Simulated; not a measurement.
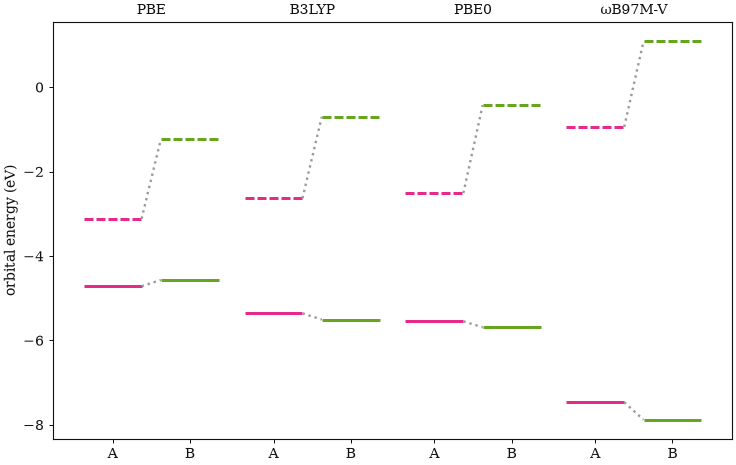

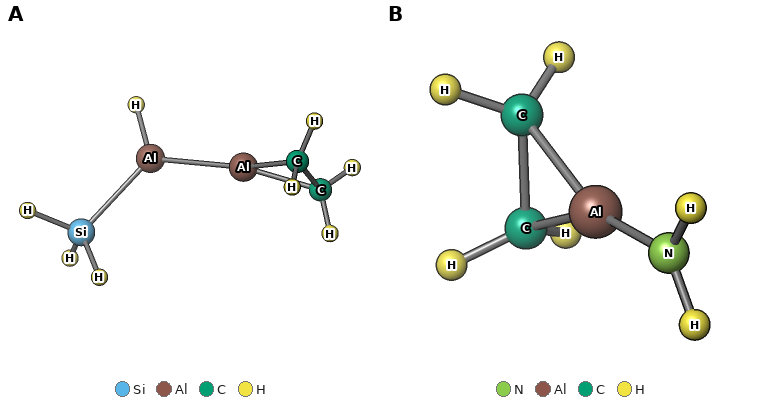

One change: A, C₂H₈Al₂Si (SMILES [SiH3][AlH][Al]1[CH2][CH2]1), becomes B, C₂H₆AlN (SMILES [NH2][Al]1[CH2][CH2]1). AlSiH₄ (bound through Al) on Al is replaced by NH₂. HOMO (solid) and LUMO (dashed) computed in def2-TZVPP at PBE0-D4/def2-TZVP geometries, both minima by their frequencies, gas phase. Empty levels above zero depend strongly on the basis.

What does the change do to HOMO and LUMO?

Answer. PBE: the HOMO rises by 0.15 eV, the LUMO rises by 1.89 eV, and the separation goes from 1.60 to 3.34 eV. B3LYP: the HOMO falls by 0.15 eV, the LUMO rises by 1.93 eV, and the separation goes from 2.73 to 4.80 eV. PBE0: the HOMO falls by 0.14 eV, the LUMO rises by 2.09 eV, and the separation goes from 3.04 to 5.27 eV. ωB97M-V: the HOMO falls by 0.42 eV, the LUMO rises by 2.03 eV, and the separation goes from 6.52 to 8.97 eV.

Do the functionals agree on the effect?

Answer. Not on every direction; the HOMO shift lies between −0.42 and 0.15 eV and the LUMO shift between 1.89 and 2.09 eV, while the separations themselves differ by up to 5.6 eV between functionals.

Known limits of this run: one conformer of each flexible molecule.
